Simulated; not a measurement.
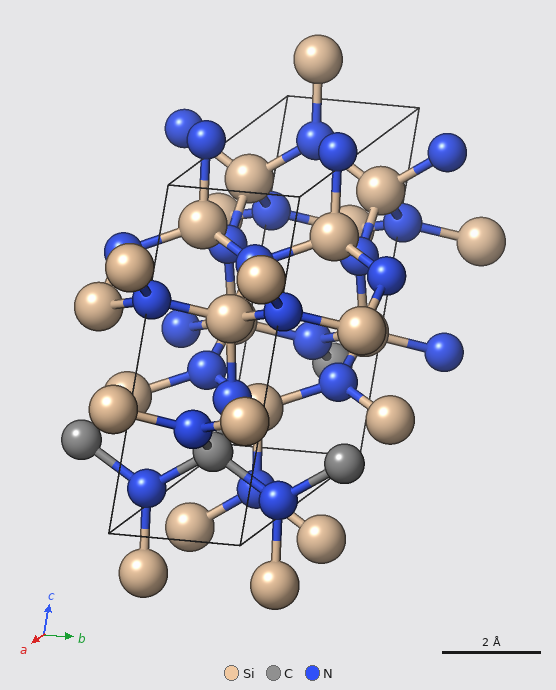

Structure drawing (ball-and-stick), viewed slightly off an axis. The lines enclose the conventional unit cell; boundary atoms appear with their images. Neighbours across the faces are drawn wherever a bond reaches them.

Si5CN8, space group Pm (No. 6), a = 7.395 Å, b = 2.851 Å, c = 7.424 Å, α = 90.00°, β = 119.68°, γ = 90.00°. The structure was taken from a structure type filled with these elements by a generator (whether the compound takes this form wasn't checked). Earlier steps of the study may have refined or changed the cell and positions. An electronic-structure calculation with the program was run on it.

This one geometry was computed with an electronic-structure code (DFT, plane waves, PAW) at four levels of theory: PBE, HSE06, PBE0 and r2SCAN. It was relaxed beforehand with r2SCAN.

> Which level gives the highest pressure at this volume, and what does that say about its equilibrium volume?

Highest: PBE (5.6 GPa), which points to the largest equilibrium volume. Lowest, with the smallest volume: HSE06 (-1.4 GPa) and PBE0 (-1.6 GPa). Levels within 0.5 GPa of each other can't be told apart.

> How does the band gap change with the level of theory?

PBE: a gap of 1.99 eV, indirect; r2SCAN: a gap of 2.33 eV, indirect; HSE06: a gap of 3.44 eV, indirect; PBE0: a gap of 4.20 eV, indirect.

> Collect the results in a table.

| level | cutoff (eV) | k-mesh of the run's cell | gap (eV) | pressure (GPa) |
| --- | --- | --- | --- | --- |
| PBE | 420 | 4×10×4 | 1.99 | 5.6 |
| HSE06 | 420 | 2×6×2 | 3.44 | -1.4 |
| PBE0 | 420 | 2×6×2 | 4.20 | -1.6 |
| r2SCAN | 500 | 4×10×4 | 2.33 | 0.0 |

Gaps are taken on the k-mesh, the band path or extra points of each run.

Wall times with 14 atoms in the input: r2SCAN single point, 11 s; PBE band structure, 20 s; HSE06 single point, 51 s; PBE0 single point, 92 s. They ran on one NVIDIA H100 GPU, with 2 threads of AMD EPYC 7R13 (Zen 3). Each time covers all that its run computed. The hosts were shared with other jobs. The program was a development build.
